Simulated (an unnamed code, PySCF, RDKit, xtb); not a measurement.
# Which structure has the formula Al2SiNH7?, part 2 of 3

Given the formula Al2SiNH7 and nothing else, which arrangement of the atoms is the most stable in the gas at 298.15 K, and what are its properties?

xtb, the unnamed code and PySCF; isolated molecules. The steps go on from the part before.

**6. Relaxing the best candidates**

6 candidates are relaxed at PBE-D3(BJ)/def2-SVP (chosen among the lowest in one piece). The first, c357ar:

File input.yaml:

```yaml
crystal:
  periodic: [false, false, false]
  atoms:
    - {symbol: Al, position_ang: [0.767139, -1.351522, 1.851301]}
    - {symbol: Al, position_ang: [-2.315234, -1.281781, 1.227104]}
    - {symbol: "N", position_ang: [-0.597693, -1.125959, 0.679579]}
    - {symbol: Si, position_ang: [-0.202852, -0.754002, -0.995299]}
    - {symbol: H, position_ang: [0.436864, -1.683537, 3.364155]}
    - {symbol: H, position_ang: [2.243743, -1.201291, 1.289016]}
    - {symbol: H, position_ang: [-2.571975, -1.621660, 2.754212]}
    - {symbol: H, position_ang: [-3.483193, -1.075052, 0.175150]}
    - {symbol: H, position_ang: [-1.455585, -0.593671, -1.794191]}
    - {symbol: H, position_ang: [0.584923, 0.513860, -1.100515]}
    - {symbol: H, position_ang: [0.613358, -1.843028, -1.617446]}
basis:
  gaussian:
    orbitals: def2-SVP
hamiltonian:
  xc: pbe
  dispersion: d3bj
scf:
  lower_state_search: "off"
relax:
  f_tol: 0.003
```

On the command line:

```console
dft run input.yaml --threads 2 --pin off --max-ram 4350MiB --events-out events.jsonl --progress --plain --runs-dir runs
```

Output (excerpt; [...] marks lines left out):

```text
Warning: RAYON_NUM_THREADS=2 ignored (pool sized by the plan → 2); use --threads N
[...]
Functional definition: PBE
  name "PBE"
[...]
1160 factors; their error is unknown
[...]
mean field -22654.99791559 eV, -832.5558172887 hartree, gradient 1.0e-6 eV, S^2 0.000000; 0 other end points of the search recorded, 0 dependent functions left out
[...]
reference -22654.99796331 eV, -832.5558190423 hartree; 27, 27 occupied and 76, 76 virtual orbitals, 1160 factors
[...]
Atom 7 at    -3.494213    -1.074387     0.167236 Å, force    -0.000153    -0.000016     0.000066 eV/Å
Atom 8 at    -1.470116    -0.593038    -1.803917 Å, force     0.000499    -0.000263     0.000926 eV/Å
Atom 9 at     0.588860     0.527776    -1.115253 Å, force     0.000027     0.000534    -0.000151 eV/Å
Atom 10 at     0.619265    -1.848285    -1.636540 Å, force     0.000123    -0.000324    -0.000190 eV/Å
Dipole moment:    -0.003346    -0.006259     0.029242 e Å
Checks for a lower state left out: stability, starts, cluster_reference, orbital_swaps, neighbouring_geometries, increment
```

It took 3.6 s on 2 threads of Intel Xeon 6975P-C (Granite Rapids), shared host.

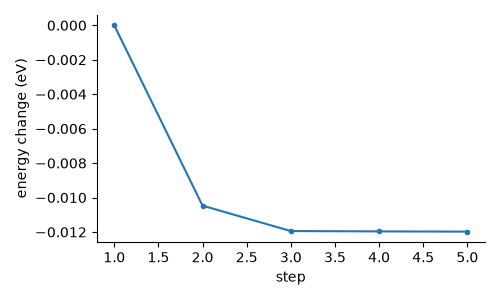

Energy along the run, all evaluated steps.

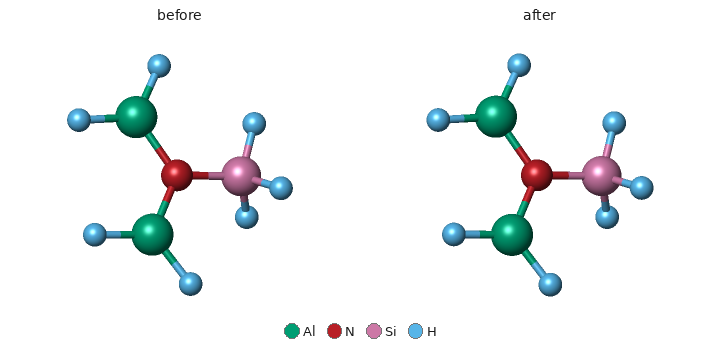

Before and after, at one scale.

After the run. Bond lengths: Al1–N3 1.824 Å, Al2–N3 1.821 Å, N3–Si4 1.773 Å, Al1–H5 1.595 Å, Al1–H6 1.598 Å, Al2–H7 1.596 Å, Al2–H8 1.597 Å, Si4–H9 1.506 Å, Si4–H10 1.507 Å, Si4–H11 1.507 Å. Some angles: Al1–N3–Al2 120.3°, Al1–N3–Si4 118.5°, Al2–N3–Si4 121.1°, N3–Al1–H5 118.7°, N3–Al1–H6 117.3°, N3–Al2–H7 117.4°, N3–Al2–H8 118.9°, N3–Si4–H9 109.8°, N3–Si4–H10 111.3°, N3–Si4–H11 111.3°.

**7. The relaxed candidates**

```csv
label,spin,r2SCAN-D4/def2-SVP (kcal/mol),"PBE-D3(BJ)/def2-SVP, relaxed (kcal/mol)",time,note
c363ar,singlet,-5.7,0.0,5.4 s,H-bridged
c357ar,singlet,-7.1,4.0,3.6 s,
c794a,singlet,7.6,4.5,5.7 s,H-bridged
c357a,singlet,0.0,5.5,18 s,rearranged to [SiH3][N]1[AlH][H][AlH2]1 ‡
c664b,singlet,12.1,8.1,20 s,
c794ar,singlet,7.0,13.9,4.5 s,
```

‡ marks the bonded skeleton alone, with all bonds drawn single: no Lewis structure was assigned that passes a check against the bond lengths.

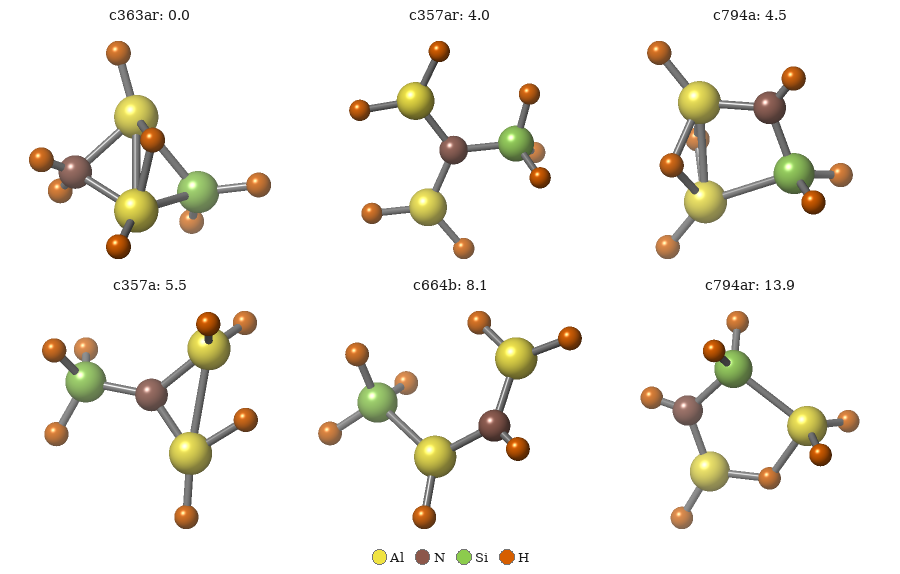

The relaxed structures, with energies at PBE-D3(BJ)/def2-SVP in kcal/mol.

**8. Are they minima? Harmonic frequencies**

The lowest few in one piece go on as finalists (c664b, c794ar drop out). Harmonic vibrations at PBE-D3(BJ)/def2-SVP test each finalist and give the zero-point energy and the thermal terms. The first, c363ar:

File input.yaml:

```yaml
crystal:
  periodic: [false, false, false]
  atoms:
    - {symbol: Al, position_ang: [1.448101, -1.435139, 1.714341]}
    - {symbol: Al, position_ang: [-0.714125, -0.097606, 2.067137]}
    - {symbol: "N", position_ang: [-0.457380, -2.036826, 1.654809]}
    - {symbol: Si, position_ang: [0.864895, 0.461837, 0.285673]}
    - {symbol: H, position_ang: [-0.815085, -2.376874, 0.751864]}
    - {symbol: H, position_ang: [-0.760709, -2.715355, 2.368148]}
    - {symbol: H, position_ang: [2.510185, -2.492534, 2.270680]}
    - {symbol: H, position_ang: [1.672926, 1.720317, 0.465709]}
    - {symbol: H, position_ang: [0.515191, 0.280769, -1.171275]}
    - {symbol: H, position_ang: [0.786254, -0.390051, 3.033269]}
    - {symbol: H, position_ang: [-1.958695, 0.271929, 2.999955]}
basis:
  gaussian:
    orbitals: def2-SVP
hamiltonian:
  xc: pbe
  dispersion: d3bj
scf:
  lower_state_search: "off"
phonons: {}
```

On the command line:

```console
dft run input.yaml --threads 2 --pin off --max-ram 4350MiB --events-out events.jsonl --progress --plain --runs-dir runs
```

Output (excerpt; [...] marks lines left out):

```text
Warning: RAYON_NUM_THREADS=2 ignored (pool sized by the plan → 2); use --threads N
[... 2 set-up lines as earlier in the session ...]
[...]
1160 factors; their error is unknown
[...]
mean field -22655.16403675 eV, -832.5619221287 hartree, gradient 3.1e-6 eV, S^2 0.000000; 0 other end points of the search recorded, 0 dependent functions left out
[...]
reference -22655.16408266 eV, -832.5619238162 hartree; 27, 27 occupied and 76, 76 virtual orbitals, 1160 factors
[...]
Atom 10 at    -1.958695     0.271929     2.999955 Å, force     0.000562    -0.000351    -0.000378 eV/Å
Dipole moment:    -0.325329    -0.525224    -0.002262 e Å
Vibrations: 148.77 327.93 348.88 355.86 371.18 384.63 425.03 485.11 492.25 511.01 520.37 536.79 605.65 634.66 760.26 775.16 827.53 881.15 1140.53 1359.85 1511.86 1864.45 1871.18 2133.90 2157.85 3415.65 3494.96 cm⁻¹, zero-point energy 1.757007 eV
Checks for a lower state left out: stability, starts, cluster_reference, orbital_swaps, neighbouring_geometries, increment
```

Wall time 42 s (2 threads of Intel Xeon 6975P-C (Granite Rapids), shared host).

**9. Thermal terms of the finalists**

At 298.15 K and 1 atm, ideal gas, rigid rotor and harmonic oscillator:

```csv
label,SMILES,spin,point group,lowest mode (cm⁻¹),zero-point (kcal/mol),G − E (kcal/mol)
c363ar,[H]1[AlH]2[NH2][AlH]1[SiH2]2 ‡,singlet,Cs,149,40.5,21.6
c357ar,[AlH2][N]([AlH2])[SiH3],singlet,Cs,44,35.7,14.9
c794a,[H]1[AlH]2[H][AlH]1[SiH2][NH]2 ‡,singlet,Cs,143,38.4,19.4
c357a,[SiH3][N]1[AlH][H][AlH2]1 ‡,singlet,Cs,63,36.2,16.0
```

‡ marks the bonded skeleton alone, with all bonds drawn single: no Lewis structure was assigned that passes a check against the bond lengths.

**10. Last filter: a higher level**

Single points at CCSD(T)/def2-SVP + MP2/def2-TZVPP - MP2/def2-SVP on the refined geometries decide the order.

c363ar, CCSD(T)/def2-SVP:

input.yaml: that of step 8 with these lines changed.

```diff
@@ -1 +1,3 @@
+basis:
+  gaussian: {orbitals: def2-SVP}
 crystal:
@@ -14,10 +16,2 @@
     - {symbol: H, position_ang: [-1.958695, 0.271929, 2.999955]}
-basis:
-  gaussian:
-    orbitals: def2-SVP
-hamiltonian:
-  xc: pbe
-  dispersion: d3bj
-scf:
-  lower_state_search: "off"
-phonons: {}
+correlation: {method: ccsd_t, frozen_orbitals: {Si: 5, Al: 5, "N": 1, H: 0}}
```

On the command line:

```console
dft run input.yaml --threads 2 --pin off --max-ram 4350MiB --events-out events.jsonl --progress --plain --runs-dir runs
```

Output (excerpt; [...] marks lines left out):

```text
Warning: RAYON_NUM_THREADS=2 ignored (pool sized by the plan → 2); use --threads N
Functional definition: HF
  name "HF"
[...]
988 factors; integrals over basis functions are off by at most 1.2e-3 eV
[...]
mean field -22613.79326917 eV, -831.0415744625 hartree, gradient 1.0e-6 eV, S^2 0.000000; 0 other end points of the search recorded, 0 dependent functions left out
16 core orbitals not correlated: weight in the atoms' cores, before any rotation towards them, 1.000 or more for the frozen orbitals, at most 0.000 for the correlated occupied ones
reference -22613.79326917 eV, -831.0415744625 hartree; 11, 11 occupied and 76, 76 virtual orbitals, 988 factors
second order -11.29723168 eV of doubles, -0.00000000 eV of singles
cycle   1  -12.36692059 eV  change    -1.1e0 eV  update   9.2e-2
[...]
cycle   9  -12.88108028 eV  change   -1.4e-6 eV  update   9.7e-6
perturbative correction -0.37828161 eV, -0.0139015927 hartree
Total energy: -22627.05263106 eV, -831.5288470244 hartree
```

It took 2.6 s on 2 threads of Intel Xeon 6975P-C (Granite Rapids), shared host.

**11. c363ar at MP2/def2-TZVPP**

input.yaml: that of step 10 with these lines changed.

```diff
@@ -1,3 +1 @@
-basis:
-  gaussian: {orbitals: def2-SVP}
 crystal:
@@ -16,2 +14,7 @@
     - {symbol: H, position_ang: [-1.958695, 0.271929, 2.999955]}
-correlation: {method: ccsd_t, frozen_orbitals: {Si: 5, Al: 5, "N": 1, H: 0}}
+basis:
+  gaussian:
+    orbitals: def2-TZVPP
+correlation:
+  method: mp2
+  frozen_orbitals: {Si: 5, Al: 5, "N": 1, H: 0}
```

On the command line:

```console
dft run input.yaml --threads 2 --pin off --max-ram 4350MiB --events-out events.jsonl --progress --plain --runs-dir runs
```

Output (excerpt; [...] marks lines left out):

```text
Warning: RAYON_NUM_THREADS=2 ignored (pool sized by the plan → 2); use --threads N
[... 2 set-up lines as earlier in the session ...]
[...]
1475 factors; integrals over basis functions are off by at most 1.3e-3 eV
[...]
mean field -22622.92506226 eV, -831.3771616688 hartree, gradient 6.7e-6 eV, S^2 0.000000; 0 other end points of the search recorded, 0 dependent functions left out
16 core orbitals not correlated: weight in the atoms' cores, before any rotation towards them, 1.000 or more for the frozen orbitals, at most 0.000 for the correlated occupied ones
reference -22622.92506226 eV, -831.3771616688 hartree; 11, 11 occupied and 228, 228 virtual orbitals, 1475 factors
second order -14.09534095 eV of doubles, -0.00000000 eV of singles
Total energy: -22637.02040322 eV, -831.8951558947 hartree
```

Run time: 3.6 s. Hardware: 2 threads of Intel Xeon 6975P-C (Granite Rapids), shared host; peak memory 0.63 GiB.

**12. c357ar at CCSD(T)/def2-SVP**

File input.yaml:

```yaml
crystal:
  periodic: [false, false, false]
  atoms:
    - symbol: Al
      position_ang: [0.775497, -1.354392, 1.863013]
    - symbol: Al
      position_ang: [-2.322842, -1.282195, 1.232127]
    - symbol: "N"
      position_ang: [-0.594207, -1.126084, 0.679763]
    - symbol: Si
      position_ang: [-0.201513, -0.751190, -1.008266]
    - symbol: H
      position_ang: [0.428203, -1.690063, 3.383010]
    - symbol: H
      position_ang: [2.263821, -1.202704, 1.300391]
    - symbol: H
      position_ang: [-2.573260, -1.623083, 2.771503]
    - symbol: H
      position_ang: [-3.494213, -1.074387, 0.167236]
    - symbol: H
      position_ang: [-1.470116, -0.593038, -1.803917]
    - symbol: H
      position_ang: [0.588860, 0.527776, -1.115253]
    - symbol: H
      position_ang: [0.619265, -1.848285, -1.636540]
basis:
  gaussian: {orbitals: def2-SVP}
correlation: {method: ccsd_t, frozen_orbitals: {Si: 5, Al: 5, "N": 1, H: 0}}
```

On the command line:

```console
dft run input.yaml --threads 2 --pin off --max-ram 4350MiB --events-out events.jsonl --progress --plain --runs-dir runs
```

Output (excerpt; [...] marks lines left out):

```text
Warning: RAYON_NUM_THREADS=2 ignored (pool sized by the plan → 2); use --threads N
[... 2 set-up lines as earlier in the session ...]
[...]
984 factors; integrals over basis functions are off by at most 1.2e-3 eV
[...]
mean field -22614.64737053 eV, -831.0729621085 hartree, gradient 1.3e-6 eV, S^2 0.000000; 0 other end points of the search recorded, 0 dependent functions left out
16 core orbitals not correlated: weight in the atoms' cores, before any rotation towards them, 1.000 or more for the frozen orbitals, at most 0.000 for the correlated occupied ones
reference -22614.64737053 eV, -831.0729621085 hartree; 11, 11 occupied and 76, 76 virtual orbitals, 984 factors
second order -10.95952087 eV of doubles, -0.00000000 eV of singles
cycle   1  -11.89076001 eV  change   -9.3e-1 eV  update   1.0e-1
[...]
cycle   9  -12.47235052 eV  change   -4.0e-6 eV  update   1.4e-5
perturbative correction -0.33588004 eV, -0.0123433639 hartree
Total energy: -22627.45560110 eV, -831.5436559001 hartree
```

Run time: 2.5 s. Hardware: 2 threads of Intel Xeon 6975P-C (Granite Rapids), shared host.

**13. Putting it together**

Energies in kcal/mol from c357ar; G adds the thermal terms to the CCSD(T)/def2-SVP + MP2/def2-TZVPP - MP2/def2-SVP energy.

```csv
label,SMILES,spin,PBE-D3(BJ)/def2-SVP,HF/def2-SVP,MP2/def2-SVP,CCSD(T)/def2-SVP + MP2/def2-TZVPP - MP2/def2-SVP,G,share at equilibrium,T1
c357ar,[AlH2][N]([AlH2])[SiH3],singlet,0.0,0.0,0.0,0.0,0.0,99.8 %,0.014
c357a,[SiH3][N]1[AlH][H][AlH2]1 ‡,singlet,1.5,6.1,3.3,2.5,3.6,0.2 %,0.015
c794a,[H]1[AlH]2[H][AlH]1[SiH2][NH]2 ‡,singlet,0.6,18.2,12.6,7.6,12.1,< 0.1 %,0.014
c363ar,[H]1[AlH]2[NH2][AlH]1[SiH2]2 ‡,singlet,-4.0,19.7,11.9,10.6,17.3,< 0.1 %,0.012
```

‡ marks the bonded skeleton alone, with all bonds drawn single: no Lewis structure was assigned that passes a check against the bond lengths.

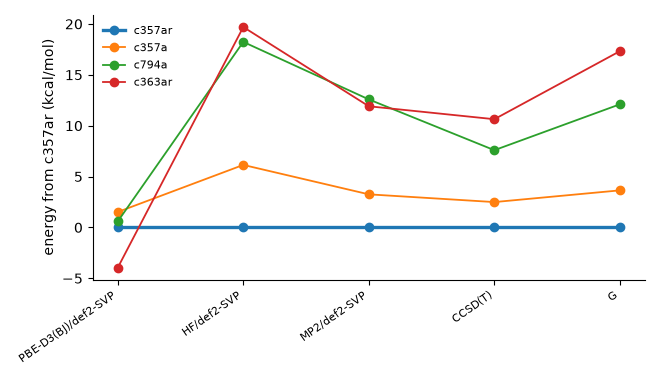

The finalists at each level, measured from c357ar.

Lowest found: c357ar, `[AlH2][N]([AlH2])[SiH3]`, a singlet of point group Cs. Bond lengths: Al1–N3 1.824 Å, Al2–N3 1.821 Å, N3–Si4 1.773 Å, Al1–H5 1.595 Å, Al1–H6 1.598 Å, Al2–H7 1.596 Å, Al2–H8 1.597 Å, Si4–H9 1.506 Å, Si4–H10 1.507 Å, Si4–H11 1.507 Å. Some angles: Al1–N3–Al2 120.3°, Al1–N3–Si4 118.5°, Al2–N3–Si4 121.1°, N3–Al1–H5 118.7°, N3–Al1–H6 117.3°, N3–Al2–H7 117.4°, N3–Al2–H8 118.9°, N3–Si4–H9 109.8°, N3–Si4–H10 111.3°, N3–Si4–H11 111.3°.

```xyz
11

Al    0.7755   -1.3544    1.8630
Al   -2.3228   -1.2822    1.2321
N    -0.5942   -1.1261    0.6798
Si   -0.2015   -0.7512   -1.0083
H     0.4282   -1.6901    3.3830
H     2.2638   -1.2027    1.3004
H    -2.5733   -1.6231    2.7715
H    -3.4942   -1.0744    0.1672
H    -1.4701   -0.5930   -1.8039
H     0.5889    0.5278   -1.1153
H     0.6193   -1.8483   -1.6365
```

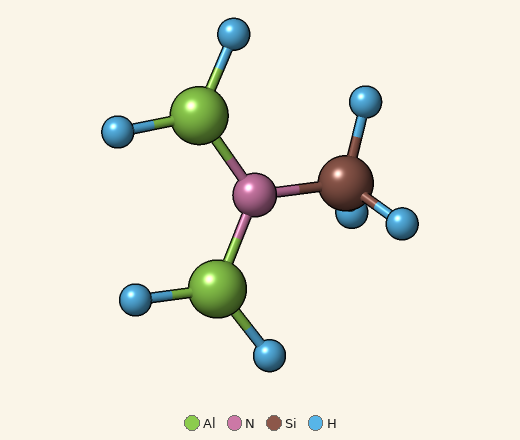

The lowest structure found, seen from a chosen angle (aluminium green, nitrogen pink, silicon brown, hydrogen blue).

[end of part 2 of 3]
